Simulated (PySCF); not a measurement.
## C₃H₅BrFGa: geometry relaxation

- system: C₃H₅BrFGa, SMILES C=[C](Br)[Ga]([CH3])[F]
- method: PBE0-D3(BJ)/def2-SVP geometry optimisation, gas phase (PySCF 2.14.0)

It belongs to a series of runs on one base structure; here: H on C replaced by Br.

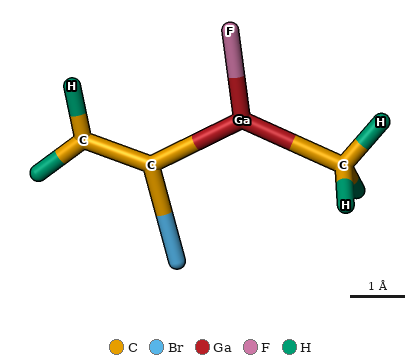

Fig. 1: The structure as given in the input (stick view, seen at a tilt). Sticks mark near contacts.

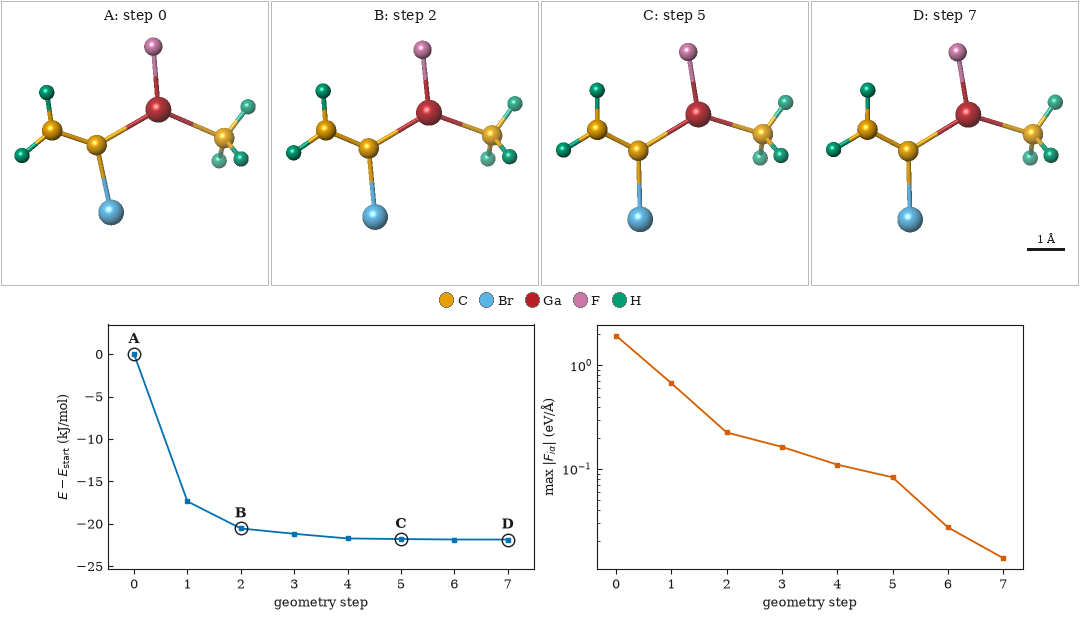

Fig. 2: Frames of the relaxation (ball-and-stick view, seen at a tilt) above the curves, on which the letters mark them (steps are counted from 0).

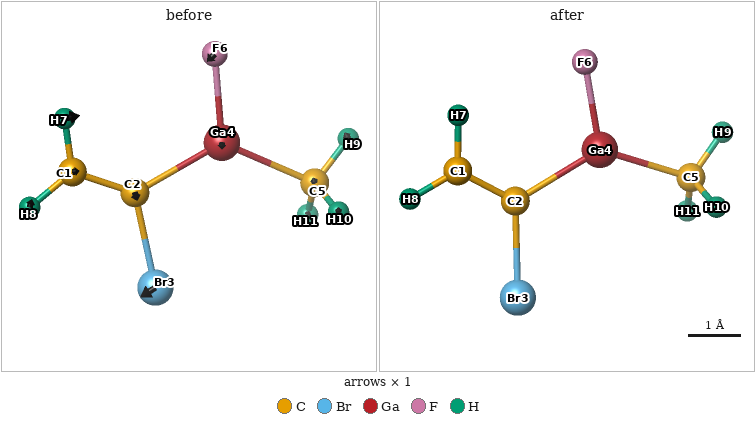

Fig. 3: Before (left) and after (right) the relaxation, at one scale (ball-and-stick view, seen at a tilt). The black arrows give the displacements, at true length. Br3 moves most after the best rigid fit: 0.36 Å. By element the largest moves are Br 0.36 Å, H 0.32 Å, F 0.22 Å, C 0.18 Å, Ga 0.14 Å. Distances before and after: Ga4–C5 2.070 → 1.943 Å, C2–Ga4 1.985 → 1.952 Å, C2–Br3 1.928 → 1.905 Å, C1–H7 1.074 → 1.095 Å. Among the angles that change: Br3–C2–Ga4 104.8° → 116.9°, C1–C2–Ga4 132.8° → 122.5°, C2–Ga4–C5 128.0° → 132.7°. After 7 geometry steps the energy has fallen by 21.9 kJ/mol. Largest force component: 1.9 eV/Å at the start, 0.014 eV/Å at the end. (Atoms are counted from 1 in the order of the input.)

These pictures come from the run below.

Input file:
```
{"job": {"xc": "PBE0", "basis": "def2-SVP", "d3": "d3bj", "grid": 1, "shake": 0.01, "kind": "geom"}, "charge": 0, "multiplicity": 1}
C      2.539950     0.462360     0.411210
C      1.301430     0.308140    -0.083080
Br     0.901620     0.539790    -1.954710
Ga    -0.429250    -0.196670     0.747740
C     -2.267330    -0.427020    -0.176770
F     -0.292730    -0.449600     2.483910
H      2.690310     0.344590     1.467730
H      3.390520     0.773120    -0.197730
H     -2.950730    -0.864920     0.573850
H     -2.657200     0.547520    -0.466860
H     -2.188490    -1.063140    -1.036020
```

The first line tells a small driver script what to run in PySCF; the rest is the geometry in Å.

Launch command:
```bash
OMP_NUM_THREADS=1 python <driver script> task.json out
```

What the program printed:
```
step   0  E = -4714.69783231  max force = 0.037785
step   1  E = -4714.70444368  max force = 0.013102
step   2  E = -4714.70565656  max force = 0.004374
step   3  E = -4714.70589810  max force = 0.003169
step   4  E = -4714.70610639  max force = 0.002135
step   5  E = -4714.70613369  max force = 0.001609
step   6  E = -4714.70615443  max force = 0.000529
step   7  E = -4714.70615626  max force = 0.000267
optimisation converged
```

Trajectory as extended XYZ (Å, eV, eV/Å), 8 frames, from step=0 to step=7:
```
11
Properties=species:S:1:pos:R:3:forces:R:3 step=0 energy=-128293.46268
C     2.5400    0.4624    0.4112   -0.8560   0.2280  -0.8780
C     1.3014    0.3081   -0.0831   -0.2350  -0.1642   0.0073
Br    0.9016    0.5398   -1.9547    0.3955   0.0952   0.0019
Ga   -0.4293   -0.1967    0.7477   -0.7869  -0.0317  -0.6900
C    -2.2673   -0.4270   -0.1768    1.1016   0.3076   1.9430
F    -0.2927   -0.4496    2.4839   -0.0806  -0.0403   0.0820
H     2.6903    0.3446    1.4677    0.1196  -0.1711   0.7684
H     3.3905    0.7731   -0.1977    0.1009  -0.0541  -0.1083
H    -2.9507   -0.8649    0.5738    0.1212   0.0202  -0.1988
H    -2.6572    0.5475   -0.4669   -0.0185   0.3580  -0.1568
H    -2.1885   -1.0631   -1.0360    0.1382  -0.5476  -0.7706
11
Properties=species:S:1:pos:R:3:forces:R:3 step=1 energy=-128293.64259
C     2.4766    0.4543    0.4109   -0.2283   0.1685   0.0558
C     1.2752    0.3183   -0.1566   -0.1503  -0.0779  -0.2913
Br    1.0777    0.5947   -2.0522    0.0866   0.0024   0.1500
Ga   -0.4348   -0.1829    0.6727   -0.4855  -0.0334  -0.2924
C    -2.2526   -0.4330   -0.1154    0.6737   0.0809   0.5678
F    -0.2716   -0.4318    2.4099    0.0210  -0.0133   0.0489
H     2.5719    0.3161    1.4912    0.0049  -0.0793   0.0617
H     3.3680    0.7563   -0.1457    0.0518  -0.0586  -0.0421
H    -2.9049   -0.8730    0.6540    0.0251  -0.0236  -0.0784
H    -2.6644    0.5430   -0.4062    0.0181   0.0378  -0.0958
H    -2.2032   -1.0876   -0.9939   -0.0171  -0.0035  -0.0843
11
Properties=species:S:1:pos:R:3:forces:R:3 step=2 energy=-128293.67559
C     2.4326    0.4611    0.4115    0.0201  -0.0160   0.0966
C     1.2440    0.3213   -0.1765   -0.1132  -0.0115  -0.2249
Br    1.0698    0.6003   -2.0650    0.0624   0.0142   0.0424
Ga   -0.4470   -0.1801    0.6626    0.1368   0.0300   0.0930
C    -2.2079   -0.4271   -0.0990   -0.0276  -0.0158   0.1168
F    -0.2709   -0.4283    2.4005    0.0451  -0.0035   0.0255
H     2.5114    0.2928    1.4909    0.0050   0.0069   0.0030
H     3.3416    0.7349   -0.1339    0.0045   0.0068   0.0095
H    -2.8648   -0.8730    0.6604   -0.0576  -0.0126  -0.0619
H    -2.6162    0.5492   -0.3996   -0.0283  -0.0135  -0.0567
H    -2.1548   -1.0768   -0.9832   -0.0472   0.0150  -0.0432
11
Properties=species:S:1:pos:R:3:forces:R:3 step=3 energy=-128293.68216
C     2.4270    0.4607    0.4174    0.0039  -0.0279   0.0859
C     1.2477    0.3200   -0.1910   -0.0567   0.0115  -0.1630
Br    1.1040    0.6067   -2.0774    0.0390   0.0048   0.0206
Ga   -0.4411   -0.1791    0.6523    0.0405  -0.0020   0.0812
C    -2.2146   -0.4284   -0.0920   -0.0118  -0.0003   0.0360
F    -0.2435   -0.4271    2.3892    0.0395   0.0036  -0.0066
H     2.4884    0.2915    1.4980   -0.0009   0.0032  -0.0061
H     3.3456    0.7343   -0.1123   -0.0048   0.0106   0.0079
H    -2.8758   -0.8758    0.6624   -0.0273  -0.0056  -0.0203
H    -2.6268    0.5455   -0.3972   -0.0106  -0.0028  -0.0183
H    -2.1729   -1.0740   -0.9808   -0.0107   0.0048  -0.0173
11
Properties=species:S:1:pos:R:3:forces:R:3 step=4 energy=-128293.68783
C     2.4040    0.4560    0.4344   -0.0045  -0.0006  -0.0165
C     1.2551    0.3179   -0.2337   -0.0196   0.0085   0.0005
Br    1.1777    0.6142   -2.1155    0.0374   0.0033   0.0169
Ga   -0.4278   -0.1775    0.6207   -0.0507  -0.0373   0.0338
C    -2.2234   -0.4281   -0.0766   -0.0558   0.0113  -0.1098
F    -0.1711   -0.4230    2.3509    0.0267   0.0080  -0.0089
H     2.4098    0.2788    1.5154   -0.0047   0.0004  -0.0082
H     3.3477    0.7384   -0.0442    0.0003   0.0002  -0.0041
H    -2.8855   -0.8785    0.6750    0.0233   0.0078   0.0302
H    -2.6434    0.5428   -0.3844    0.0141   0.0067   0.0397
H    -2.2052   -1.0664   -0.9734    0.0336  -0.0083   0.0265
11
Properties=species:S:1:pos:R:3:forces:R:3 step=5 energy=-128293.68857
C     2.3985    0.4555    0.4356   -0.0087  -0.0101   0.0519
C     1.2541    0.3166   -0.2398    0.0291   0.0185  -0.0134
Br    1.2132    0.6176   -2.1197   -0.0256  -0.0021  -0.0325
Ga   -0.4300   -0.1799    0.6134   -0.0277  -0.0207   0.0120
C    -2.2297   -0.4279   -0.0749   -0.0358   0.0090  -0.0828
F    -0.1580   -0.4244    2.3415    0.0169   0.0051  -0.0065
H     2.3954    0.2785    1.5165    0.0068  -0.0011   0.0034
H     3.3454    0.7388   -0.0362   -0.0070  -0.0021  -0.0031
H    -2.8868   -0.8789    0.6809    0.0211   0.0047   0.0216
H    -2.6501    0.5444   -0.3770    0.0116   0.0033   0.0288
H    -2.2139   -1.0659   -0.9718    0.0195  -0.0046   0.0205
11
Properties=species:S:1:pos:R:3:forces:R:3 step=6 energy=-128293.68914
C     2.3943    0.4546    0.4389    0.0070   0.0018  -0.0050
C     1.2544    0.3174   -0.2449    0.0081   0.0032   0.0150
Br    1.2164    0.6166   -2.1257   -0.0060  -0.0024   0.0000
Ga   -0.4294   -0.1811    0.6083   -0.0193  -0.0053  -0.0045
C    -2.2314   -0.4269   -0.0760   -0.0034   0.0041  -0.0272
F    -0.1475   -0.4244    2.3350    0.0078   0.0009   0.0007
H     2.3873    0.2777    1.5198   -0.0108  -0.0044  -0.0022
H     3.3437    0.7369   -0.0285    0.0017   0.0015  -0.0017
H    -2.8819   -0.8784    0.6851    0.0078  -0.0005   0.0077
H    -2.6517    0.5472   -0.3713    0.0047   0.0011   0.0102
H    -2.2161   -1.0653   -0.9720    0.0026  -0.0001   0.0070
11
Properties=species:S:1:pos:R:3:forces:R:3 step=7 energy=-128293.68919
C     2.3939    0.4546    0.4380   -0.0106  -0.0022   0.0010
C     1.2546    0.3180   -0.2467    0.0010  -0.0011  -0.0048
Br    1.2141    0.6148   -2.1280    0.0019   0.0014   0.0021
Ga   -0.4288   -0.1814    0.6065   -0.0072   0.0011  -0.0060
C    -2.2314   -0.4260   -0.0761    0.0091  -0.0004   0.0056
F    -0.1424   -0.4245    2.3326    0.0032  -0.0007   0.0021
H     2.3792    0.2756    1.5184    0.0137   0.0018   0.0029
H     3.3453    0.7366   -0.0256   -0.0040  -0.0008   0.0004
H    -2.8775   -0.8782    0.6883   -0.0013  -0.0019  -0.0009
H    -2.6517    0.5492   -0.3669   -0.0012   0.0007  -0.0004
H    -2.2173   -1.0644   -0.9718   -0.0046   0.0021  -0.0020
```

Results in brief:

```tsv
quantity	value
outcome	converged
total energy	−4714.706156 hartree
dipole moment	1.12 D
point group	C1
hardware	1 CPU thread, shared host
wall time	99 s
peak memory	0.63 GiB
```

Hardware: one thread of Arm Neoverse V1. The machine was shared with other jobs.
